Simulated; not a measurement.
The radium ion Ra²⁺; electrons: [Rn]. It is put inside a hard spherical wall of varying radius. Level of theory: scalar-relativistic Kohn-Sham, PBE, spin-polarised, spherical densities, finite nucleus. Computed with the in-house radial solver. Wanted, and plotted below: the pressure on the wall (left axis) and the energy above the free species (right axis).

The pressure grows from 0.019 GPa at 7 bohr through 4.2 GPa at 5 bohr to 28000 GPa at 2 bohr, and the energy above the free species from 0.00449 eV through 0.541 eV to 490.9 eV. The pressure is −dE/dV with V = 4πR³/3.

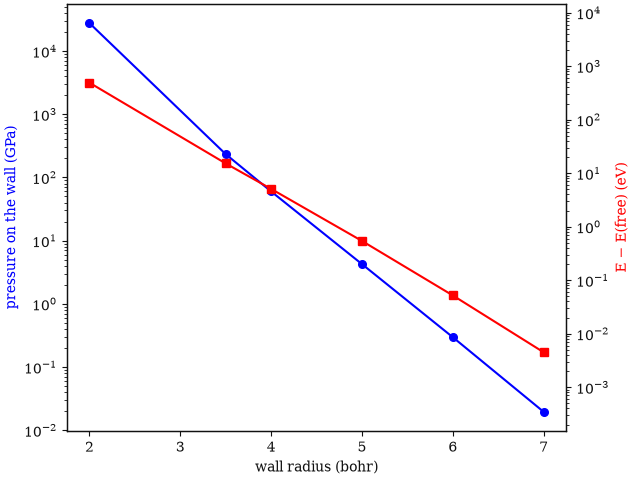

Run times: 10 timed runs behind this took 0.3 to 0.35 s of wall time each (median 0.33 s), on one thread (processor not recorded).
